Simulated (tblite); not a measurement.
# Run report: C5H8F4O, geometry relaxation

- system: C5H8F4O
- method: GFN2-xTB geometry optimisation, gas phase (tblite 0.8.0)

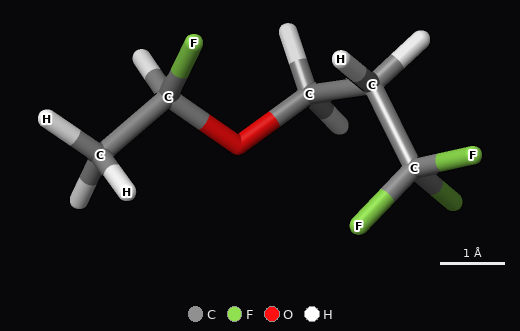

**Figure 1.** The input geometry (stick view, seen at a tilt). Bond lengths as drawn: C–C 1.51 to 1.52 Å, C–F 1.34 to 1.37 Å, C–H 1.09 to 1.10 Å and C–O 1.42 to 1.43 Å.

**The input**
```
{"job": {"xc": "GFN2-xTB", "basis": "xTB", "kind": "relax"}, "charge": 0, "multiplicity": 1}
C      2.669100     0.559600    -0.380400
C      1.605400    -0.470000    -0.060900
F      1.368400    -0.444500     1.285200
O      0.404600    -0.149800    -0.747300
C     -0.694700    -0.975000    -0.343400
C     -1.542700    -0.308900     0.722700
C     -2.233200     0.932900     0.209700
F     -3.013000     0.649700    -0.844900
F     -3.033600     1.434800     1.178800
F     -1.379900     1.902700    -0.141300
H      2.864900     0.582400    -1.455500
H      2.310800     1.557900    -0.090000
H      3.582300     0.361900     0.174800
H      1.954100    -1.480000    -0.326500
H     -0.349000    -1.948200    -0.010300
H     -1.304600    -1.144800    -1.233300
H     -2.293000    -1.016700     1.077800
H     -0.924800    -0.037800     1.587800
```

The first line tells a small driver script what to run in tblite; the rest is the geometry in Å.

Launched with:
```bash
OMP_NUM_THREADS=1 python <driver script> task.json out
```

**Log**
```
step      E/eV     max force
  0   -1028.60680    1.289
  1   -1028.66612    0.367
  2   -1028.68130    0.237
  3   -1028.68877    0.235
  4   -1028.69375    0.150
  5   -1028.69560    0.116
  6   -1028.69723    0.109
  7   -1028.69849    0.132
  8   -1028.69952    0.104
  9   -1028.70029    0.067
 10   -1028.70113    0.096
 11   -1028.70209    0.102
 12   -1028.70304    0.089
 13   -1028.70383    0.089
 14   -1028.70451    0.080
 15   -1028.70523    0.081
 16   -1028.70593    0.081
 17   -1028.70648    0.048
 18   -1028.70684    0.044
 19   -1028.70708    0.039
 20   -1028.70708    0.039
 21   -1028.70719    0.036
 22   -1028.70743    0.034
 23   -1028.70754    0.038
 24   -1028.70776    0.038
 25   -1028.70794    0.035
 26   -1028.70817    0.043
 27   -1028.70838    0.046
 28   -1028.70860    0.047
 29   -1028.70882    0.051
 30   -1028.70911    0.056
 31   -1028.70946    0.078
 32   -1028.70986    0.081
 33   -1028.71029    0.060
 34   -1028.71079    0.051
 35   -1028.71146    0.066
 36   -1028.71240    0.093
 37   -1028.71357    0.094
 38   -1028.71485    0.078
 39   -1028.71613    0.079
 40   -1028.71731    0.079
 41   -1028.71818    0.084
 42   -1028.71872    0.066
 43   -1028.71915    0.061
 44   -1028.71961    0.062
 45   -1028.72008    0.072
 46   -1028.72060    0.094
 47   -1028.72105    0.050
 48   -1028.72145    0.036
 49   -1028.72161    0.037
 50   -1028.72181    0.037
 51   -1028.72192    0.028
 52   -1028.72202    0.026
 53   -1028.72210    0.018
 54   -1028.72217    0.018
 55   -1028.72224    0.021
 56   -1028.72231    0.027
 57   -1028.72237    0.019
 58   -1028.72242    0.020
 59   -1028.72248    0.022
 60   -1028.72256    0.030
 61   -1028.72268    0.038
 62   -1028.72280    0.026
 63   -1028.72287    0.023
 64   -1028.72293    0.023
 65   -1028.72299    0.031
 66   -1028.72306    0.035
 67   -1028.72314    0.023
 68   -1028.72320    0.017
 69   -1028.72325    0.018
 70   -1028.72332    0.025
 71   -1028.72340    0.025
 72   -1028.72347    0.017
 73   -1028.72354    0.018
 74   -1028.72361    0.025
 75   -1028.72370    0.033
 76   -1028.72379    0.029
 77   -1028.72387    0.020
 78   -1028.72392    0.020
 79   -1028.72396    0.016
 80   -1028.72400    0.017
 81   -1028.72404    0.012
 82   -1028.72407    0.013
 83   -1028.72408    0.011
 84   -1028.72410    0.009
 85   -1028.72411    0.009
 86   -1028.72412    0.008
 87   -1028.72413    0.008
 88   -1028.72414    0.006
 89   -1028.72414    0.004
```

**Trajectory as extended XYZ (Å, eV, eV/Å), 12 frames, from step=0 to step=89**
```
18
Properties=species:S:1:pos:R:3:forces:R:3 step=0 energy=-1028.60680
C     2.6691    0.5596   -0.3804   -0.0780   0.7160  -0.2530
C     1.6054   -0.4700   -0.0609   -0.5040   0.7170  -0.8900
F     1.3684   -0.4445    1.2852    0.0000  -0.2240   0.3330
O     0.4046   -0.1498   -0.7473    0.5730  -0.8460   0.7850
C    -0.6947   -0.9750   -0.3434    0.2860   0.3690  -0.7740
C    -1.5427   -0.3089    0.7227    0.2210  -0.2430   0.6940
C    -2.2332    0.9329    0.2097    0.0960  -0.1290   0.3110
F    -3.0130    0.6497   -0.8449   -0.0010   0.3020   0.0400
F    -3.0336    1.4348    1.1788    0.0510   0.1110  -0.3580
F    -1.3799    1.9027   -0.1413   -0.3720  -0.0980   0.0010
H     2.8649    0.5824   -1.4555   -0.0110  -0.1320   0.2680
H     2.3108    1.5579   -0.0900    0.0070  -0.3450  -0.0730
H     3.5823    0.3619    0.1748   -0.0570  -0.1620  -0.0760
H     1.9541   -1.4800   -0.3265   -0.1610  -0.1680   0.1870
H    -0.3490   -1.9482   -0.0103    0.1950  -0.1850   0.2410
H    -1.3046   -1.1448   -1.2333   -0.0110   0.1290  -0.1900
H    -2.2930   -1.0167    1.0778   -0.1700   0.0770  -0.0910
H    -0.9248   -0.0378    1.5878   -0.0620   0.1110  -0.1550
18
Properties=species:S:1:pos:R:3:forces:R:3 step=8 energy=-1028.69952
C     2.6549    0.5817   -0.3941    0.0160  -0.0150  -0.0090
C     1.5996   -0.4582   -0.0725    0.0380  -0.0060  -0.0200
F     1.3907   -0.4628    1.3023    0.0040   0.0310   0.0370
O     0.4213   -0.1739   -0.7259    0.0410  -0.0020   0.0960
C    -0.6824   -0.9793   -0.3577    0.0130   0.0180  -0.0200
C    -1.5354   -0.3212    0.7374    0.0070  -0.0180  -0.0160
C    -2.2327    0.9253    0.2246    0.0140  -0.0260   0.0160
F    -3.0126    0.6662   -0.8389    0.0100   0.0200   0.0060
F    -3.0433    1.4494    1.1632    0.0160  -0.0060  -0.0240
F    -1.3952    1.8991   -0.1376   -0.0250  -0.0030   0.0130
H     2.8672    0.5783   -1.4581   -0.0570  -0.0060   0.0060
H     2.2942    1.5642   -0.0980   -0.0140  -0.0520  -0.0380
H     3.5596    0.3438    0.1588    0.0030   0.0340  -0.0010
H     1.9436   -1.4876   -0.2943    0.0060   0.0040   0.0090
H    -0.3351   -1.9583   -0.0021   -0.0520   0.0350  -0.0330
H    -1.2821   -1.1126   -1.2620   -0.0040  -0.0030  -0.0160
H    -2.3075   -1.0156    1.0712    0.0010   0.0070   0.0060
H    -0.9136   -0.0322    1.5866   -0.0170  -0.0120  -0.0110
18
Properties=species:S:1:pos:R:3:forces:R:3 step=16 energy=-1028.70593
C     2.6546    0.5749   -0.4018   -0.0140   0.0080  -0.0020
C     1.6120   -0.4659   -0.0476    0.0060   0.0070  -0.0450
F     1.4223   -0.4531    1.3305   -0.0290   0.0060   0.0070
O     0.4337   -0.1661   -0.6927    0.0170  -0.0680   0.0400
C    -0.6816   -0.9725   -0.3652    0.0020   0.0020   0.0240
C    -1.5400   -0.3267    0.7329   -0.0030   0.0100  -0.0160
C    -2.2341    0.9243    0.2262    0.0030  -0.0030   0.0090
F    -3.0093    0.6748   -0.8429   -0.0030  -0.0010   0.0090
F    -3.0471    1.4449    1.1641    0.0030  -0.0140  -0.0110
F    -1.3961    1.9006   -0.1281    0.0040  -0.0050   0.0190
H     2.8367    0.5591   -1.4720    0.0100  -0.0260   0.0460
H     2.2691    1.5518   -0.1205    0.0420  -0.0020  -0.0130
H     3.5714    0.3672    0.1439   -0.0150   0.0320  -0.0500
H     1.9477   -1.4987   -0.2656   -0.0180   0.0160   0.0200
H    -0.3557   -1.9626   -0.0226    0.0060   0.0200  -0.0350
H    -1.2641   -1.0838   -1.2854    0.0000   0.0240   0.0360
H    -2.3138   -1.0196    1.0677    0.0200   0.0100  -0.0220
H    -0.9146   -0.0423    1.5820   -0.0320  -0.0160  -0.0170
18
Properties=species:S:1:pos:R:3:forces:R:3 step=24 energy=-1028.70776
C     2.6540    0.5740   -0.4046    0.0100   0.0030   0.0010
C     1.6147   -0.4667   -0.0400   -0.0060   0.0200  -0.0180
F     1.4196   -0.4470    1.3378    0.0050   0.0120  -0.0060
O     0.4386   -0.1686   -0.6874   -0.0090  -0.0290  -0.0100
C    -0.6795   -0.9712   -0.3654   -0.0200  -0.0010   0.0100
C    -1.5406   -0.3289    0.7316   -0.0130   0.0120   0.0040
C    -2.2337    0.9230    0.2275   -0.0060   0.0130   0.0050
F    -3.0086    0.6779   -0.8429    0.0110  -0.0060  -0.0070
F    -3.0490    1.4410    1.1641   -0.0050  -0.0120   0.0190
F    -1.3952    1.9008   -0.1204    0.0120  -0.0020   0.0010
H     2.8323    0.5477   -1.4744   -0.0010  -0.0210   0.0110
H     2.2733    1.5547   -0.1312    0.0060  -0.0060  -0.0090
H     3.5758    0.3764    0.1336    0.0130  -0.0020  -0.0040
H     1.9493   -1.5013   -0.2523   -0.0080   0.0270   0.0250
H    -0.3588   -1.9656   -0.0328    0.0070   0.0080  -0.0120
H    -1.2640   -1.0709   -1.2848    0.0060   0.0070  -0.0030
H    -2.3158   -1.0223    1.0600    0.0060  -0.0090  -0.0110
H    -0.9210   -0.0467    1.5844   -0.0090  -0.0130   0.0040
18
Properties=species:S:1:pos:R:3:forces:R:3 step=32 energy=-1028.70986
C     2.6611    0.5720   -0.4110    0.0060  -0.0010  -0.0190
C     1.6095   -0.4523   -0.0350    0.0180   0.0000  -0.0210
F     1.4023   -0.4056    1.3389   -0.0150   0.0300   0.0140
O     0.4388   -0.1716   -0.7032    0.0110  -0.0140   0.0790
C    -0.6802   -0.9688   -0.3701   -0.0040  -0.0010   0.0110
C    -1.5430   -0.3361    0.7329   -0.0070   0.0070  -0.0120
C    -2.2323    0.9209    0.2367   -0.0010   0.0060  -0.0080
F    -2.9972    0.6835   -0.8425   -0.0210  -0.0010  -0.0020
F    -3.0545    1.4301    1.1725    0.0070  -0.0110  -0.0060
F    -1.3920    1.9010   -0.1002    0.0150   0.0050   0.0280
H     2.8391    0.5192   -1.4798   -0.0020   0.0200  -0.0010
H     2.2956    1.5630   -0.1534    0.0070  -0.0220  -0.0230
H     3.5824    0.3687    0.1275   -0.0220   0.0050   0.0050
H     1.9502   -1.4893   -0.2210   -0.0360  -0.0110   0.0090
H    -0.3591   -1.9656   -0.0434    0.0040   0.0130  -0.0190
H    -1.2710   -1.0615   -1.2863    0.0160  -0.0090  -0.0020
H    -2.3215   -1.0358    1.0408    0.0080   0.0070  -0.0050
H    -0.9370   -0.0655    1.5995    0.0150  -0.0210  -0.0290
18
Properties=species:S:1:pos:R:3:forces:R:3 step=40 energy=-1028.71731
C     2.6860    0.5472   -0.4523   -0.0150   0.0270  -0.0020
C     1.5882   -0.3979    0.0010    0.0370   0.0150  -0.0480
F     1.3709   -0.1949    1.3602   -0.0090  -0.0290   0.0280
O     0.4326   -0.1511   -0.7037    0.0570  -0.0260   0.0480
C    -0.6812   -0.9644   -0.3924    0.0370  -0.0030  -0.0450
C    -1.5593   -0.3739    0.7188    0.0240  -0.0360  -0.0070
C    -2.2268    0.9125    0.2690    0.0100  -0.0400   0.0210
F    -2.9640    0.7278   -0.8404    0.0080   0.0450   0.0120
F    -3.0737    1.3760    1.2066    0.0160   0.0030  -0.0180
F    -1.3718    1.9023    0.0072   -0.0320  -0.0130   0.0090
H     2.8700    0.4229   -1.5151   -0.0320  -0.0430   0.0470
H     2.3649    1.5684   -0.2636   -0.0150  -0.0090  -0.0220
H     3.5952    0.3470    0.1098   -0.0460  -0.0110  -0.0310
H     1.8891   -1.4620   -0.0720   -0.0150   0.0300   0.0220
H    -0.3550   -1.9692   -0.0930    0.0240   0.0310  -0.0050
H    -1.2613   -1.0391   -1.3156   -0.0130   0.0010  -0.0390
H    -2.3492   -1.0820    0.9712   -0.0190   0.0090   0.0180
H    -0.9633   -0.1632    1.6073   -0.0170   0.0470   0.0120
18
Properties=species:S:1:pos:R:3:forces:R:3 step=48 energy=-1028.72145
C     2.6907    0.5324   -0.4728    0.0110  -0.0010   0.0020
C     1.5768   -0.3635    0.0310    0.0090   0.0040  -0.0300
F     1.3543   -0.0820    1.3757   -0.0270  -0.0050   0.0230
O     0.4357   -0.1361   -0.6996    0.0130  -0.0050   0.0210
C    -0.6751   -0.9601   -0.4131    0.0130  -0.0030  -0.0050
C    -1.5663   -0.3991    0.7041    0.0110  -0.0120   0.0080
C    -2.2228    0.9032    0.2878    0.0020  -0.0070   0.0150
F    -2.9441    0.7684   -0.8383    0.0070   0.0190   0.0030
F    -3.0803    1.3351    1.2306   -0.0100   0.0070  -0.0060
F    -1.3594    1.8976    0.0791   -0.0140   0.0070  -0.0100
H     2.8652    0.3377   -1.5259   -0.0200  -0.0080   0.0110
H     2.3929    1.5696   -0.3420   -0.0010  -0.0240  -0.0170
H     3.5959    0.3363    0.0941    0.0050   0.0280   0.0040
H     1.8579   -1.4346    0.0245    0.0010   0.0010  -0.0070
H    -0.3366   -1.9657   -0.1310   -0.0160  -0.0030   0.0060
H    -1.2454   -1.0218   -1.3443   -0.0070   0.0080   0.0020
H    -2.3625   -1.1073    0.9363   -0.0020  -0.0140  -0.0180
H    -0.9857   -0.2039    1.6066    0.0260   0.0070   0.0000
18
Properties=species:S:1:pos:R:3:forces:R:3 step=56 energy=-1028.72231
C     2.6924    0.5275   -0.4763    0.0000   0.0020  -0.0030
C     1.5751   -0.3561    0.0416   -0.0010  -0.0020  -0.0270
F     1.3447   -0.0566    1.3808    0.0000   0.0020   0.0160
O     0.4388   -0.1343   -0.6980    0.0040   0.0010   0.0000
C    -0.6732   -0.9580   -0.4182    0.0080   0.0000  -0.0080
C    -1.5660   -0.4043    0.7008    0.0060  -0.0030  -0.0020
C    -2.2218    0.9023    0.2945    0.0030  -0.0010   0.0040
F    -2.9367    0.7811   -0.8371   -0.0030  -0.0050   0.0010
F    -3.0848    1.3249    1.2365   -0.0020  -0.0010  -0.0020
F    -1.3587    1.8995    0.0986    0.0030   0.0040   0.0060
H     2.8604    0.3075   -1.5254    0.0070   0.0000   0.0050
H     2.3959    1.5674   -0.3703   -0.0080  -0.0100  -0.0090
H     3.6002    0.3463    0.0915   -0.0130   0.0060   0.0070
H     1.8510   -1.4281    0.0490    0.0130  -0.0100   0.0060
H    -0.3388   -1.9662   -0.1401   -0.0040   0.0010  -0.0060
H    -1.2422   -1.0123   -1.3506   -0.0010   0.0040  -0.0030
H    -2.3612   -1.1175    0.9215   -0.0050   0.0090   0.0080
H    -0.9838   -0.2168    1.6042   -0.0060   0.0030   0.0050
18
Properties=species:S:1:pos:R:3:forces:R:3 step=64 energy=-1028.72293
C     2.6894    0.5273   -0.4758   -0.0050   0.0030   0.0050
C     1.5789   -0.3650    0.0414   -0.0030   0.0020  -0.0170
F     1.3480   -0.0702    1.3825    0.0000   0.0050  -0.0030
O     0.4437   -0.1408   -0.6989   -0.0020   0.0020   0.0050
C    -0.6743   -0.9566   -0.4211    0.0070  -0.0050   0.0050
C    -1.5616   -0.4003    0.7018    0.0000  -0.0060  -0.0030
C    -2.2206    0.9047    0.2963   -0.0010  -0.0040  -0.0020
F    -2.9337    0.7786   -0.8362   -0.0020   0.0110  -0.0050
F    -3.0877    1.3236    1.2363    0.0060   0.0000   0.0010
F    -1.3616    1.9058    0.1015   -0.0010  -0.0030   0.0020
H     2.8705    0.2993   -1.5213    0.0120  -0.0040   0.0190
H     2.3721    1.5625   -0.3849    0.0070   0.0000  -0.0070
H     3.5932    0.3681    0.1045   -0.0080   0.0030  -0.0030
H     1.8599   -1.4359    0.0478   -0.0030   0.0000  -0.0080
H    -0.3477   -1.9681   -0.1465   -0.0010  -0.0080  -0.0040
H    -1.2428   -1.0030   -1.3546   -0.0050   0.0020   0.0160
H    -2.3583   -1.1106    0.9269    0.0030  -0.0040   0.0050
H    -0.9761   -0.2132    1.6033   -0.0060   0.0040  -0.0060
18
Properties=species:S:1:pos:R:3:forces:R:3 step=72 energy=-1028.72347
C     2.6912    0.5247   -0.4801   -0.0100  -0.0070   0.0040
C     1.5771   -0.3599    0.0428   -0.0070  -0.0060   0.0100
F     1.3450   -0.0488    1.3805   -0.0060   0.0020  -0.0060
O     0.4434   -0.1425   -0.7013   -0.0030   0.0060  -0.0080
C    -0.6757   -0.9578   -0.4257   -0.0020   0.0130   0.0010
C    -1.5612   -0.4056    0.7004   -0.0040   0.0020   0.0020
C    -2.2182    0.9032    0.3020   -0.0060  -0.0030   0.0080
F    -2.9259    0.7924   -0.8353    0.0140  -0.0040  -0.0030
F    -3.0905    1.3109    1.2419   -0.0010   0.0090   0.0120
F    -1.3576    1.9064    0.1247   -0.0020  -0.0100  -0.0040
H     2.8959    0.2674   -1.5138    0.0080  -0.0060   0.0000
H     2.3654    1.5594   -0.4259    0.0050   0.0130  -0.0030
H     3.5845    0.3890    0.1220   -0.0070   0.0010   0.0040
H     1.8560   -1.4308    0.0628    0.0010  -0.0080  -0.0100
H    -0.3538   -1.9743   -0.1628    0.0050   0.0160   0.0030
H    -1.2489   -0.9908   -1.3568    0.0100  -0.0140  -0.0020
H    -2.3578   -1.1164    0.9240   -0.0020  -0.0010  -0.0020
H    -0.9777   -0.2202    1.6034    0.0090  -0.0050  -0.0050
18
Properties=species:S:1:pos:R:3:forces:R:3 step=80 energy=-1028.72400
C     2.6907    0.5239   -0.4817   -0.0080  -0.0130   0.0030
C     1.5726   -0.3567    0.0392   -0.0070  -0.0010   0.0150
F     1.3380   -0.0428    1.3761    0.0010   0.0000  -0.0060
O     0.4401   -0.1391   -0.7064   -0.0030   0.0010  -0.0060
C    -0.6782   -0.9554   -0.4302    0.0010   0.0000   0.0010
C    -1.5612   -0.4086    0.7008    0.0040   0.0020  -0.0020
C    -2.2168    0.9026    0.3093    0.0040   0.0000  -0.0010
F    -2.9181    0.8000   -0.8326    0.0010   0.0010   0.0040
F    -3.0922    1.3074    1.2476    0.0040  -0.0010   0.0010
F    -1.3520    1.9039    0.1420   -0.0060   0.0060  -0.0050
H     2.9249    0.2385   -1.5016    0.0060  -0.0010  -0.0100
H     2.3582    1.5577   -0.4649   -0.0060   0.0050   0.0020
H     3.5684    0.4109    0.1472    0.0060   0.0010   0.0050
H     1.8505   -1.4285    0.0618   -0.0050   0.0070  -0.0070
H    -0.3538   -1.9712   -0.1688    0.0080  -0.0010   0.0020
H    -1.2518   -0.9896   -1.3608    0.0010  -0.0030   0.0020
H    -2.3562   -1.1210    0.9252    0.0020   0.0060  -0.0040
H    -0.9720   -0.2258    1.6006   -0.0040  -0.0090   0.0050
18
Properties=species:S:1:pos:R:3:forces:R:3 step=89 energy=-1028.72414
C     2.6911    0.5226   -0.4825   -0.0030  -0.0030   0.0000
C     1.5702   -0.3539    0.0386   -0.0020  -0.0020   0.0000
F     1.3346   -0.0369    1.3742    0.0010   0.0010   0.0010
O     0.4387   -0.1364   -0.7087    0.0000  -0.0030   0.0010
C    -0.6773   -0.9551   -0.4310   -0.0010   0.0000   0.0000
C    -1.5603   -0.4095    0.7003   -0.0010  -0.0010  -0.0010
C    -2.2148    0.9031    0.3113    0.0010  -0.0010   0.0010
F    -2.9165    0.8019   -0.8305   -0.0010   0.0000   0.0020
F    -3.0902    1.3051    1.2509    0.0020   0.0020   0.0010
F    -1.3519    1.9060    0.1451    0.0010  -0.0010   0.0000
H     2.9314    0.2309   -1.4993    0.0020   0.0000  -0.0020
H     2.3580    1.5566   -0.4740    0.0000   0.0010   0.0010
H     3.5653    0.4137    0.1523    0.0010   0.0030   0.0000
H     1.8450   -1.4262    0.0627    0.0020   0.0010   0.0000
H    -0.3491   -1.9698   -0.1691    0.0000   0.0020   0.0020
H    -1.2521   -0.9923   -1.3607    0.0010   0.0000  -0.0010
H    -2.3575   -1.1208    0.9203   -0.0020  -0.0010  -0.0030
H    -0.9735   -0.2325    1.6028   -0.0010   0.0010  -0.0020
```

**Results in brief**

```tsv
quantity	value
outcome	converged
total energy	−1028.7241 eV
hardware	1 CPU thread, shared host
wall time	0.55 s
peak memory	0.19 GiB
```

Hardware used: one thread of Intel Xeon Platinum 8581C. The machine was shared with other jobs.
